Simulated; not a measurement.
Consider C3H5O2 (SMILES CCC(=O)[O-]) (charge −1).

Input file:

```
crystal:
  periodic: [false, false, false]
  atoms:
    - {symbol: C, position_ang: [-0.807863, -0.797432, 0.360285]}
    - {symbol: C, position_ang: [0.392585, 0.129083, 0.403229]}
    - {symbol: C, position_ang: [0.660926, 0.925740, -0.905162]}
    - {symbol: O, position_ang: [-0.123476, 0.720427, -1.855111]}
    - {symbol: O, position_ang: [1.646635, 1.691460, -0.854499]}
    - {symbol: H, position_ang: [-1.720010, -0.236437, 0.142881]}
    - {symbol: H, position_ang: [-0.699419, -1.530727, -0.442447]}
    - {symbol: H, position_ang: [-0.946135, -1.334651, 1.308203]}
    - {symbol: H, position_ang: [0.289300, 0.863109, 1.211130]}
    - {symbol: H, position_ang: [1.307457, -0.430562, 0.631489]}
basis:
  gaussian: {orbitals: "def2-TZVPPD.json"}
total_charge: -1
hamiltonian: {xc: pbe0, dispersion: d4}
output: {orbitals: {seedname: orbitals}}
```

Command:

```sh
dft run in.yaml --threads 2 --pin off --events-out ev --progress --plain --max-ram 22528MiB --backend cuda --devices 0, --max-vram 18GiB
```

Geometry: PBE0-D4/def2-TZVPD.

These are results of an electronic-structure code, RKS PBE0-D4/def2-TZVPPD, not measurements.

Predict the electron density and electron localisation function between the atoms.

C–O (1.25 Å): ρ at the midpoint is about 3.1 e/Å³; the ELF peaks at about 0.85 between the atoms; a polar covalent bond.
C–C (1.52 Å): ρ at the midpoint is about 1.7 e/Å³; the ELF peaks at about 0.95 between the atoms: a shared electron pair.
C–H (1.10 Å): ρ at the midpoint is about 1.9 e/Å³; the ELF climbs to about 1 towards the hydrogen, as it does in any bond to H (a covalent bond by its length).

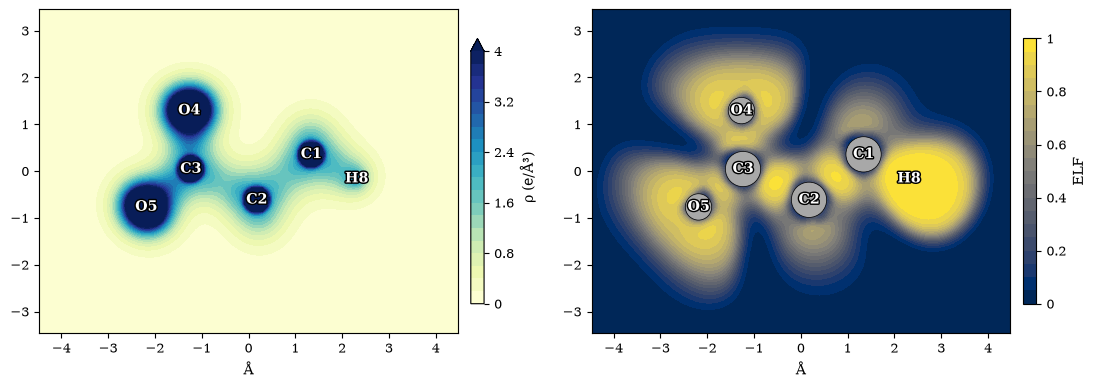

Computed electron density and electron localisation function on the plane of atoms C2, C3 and O4, in this order. Grey discs cover the atomic cores in the ELF map. 
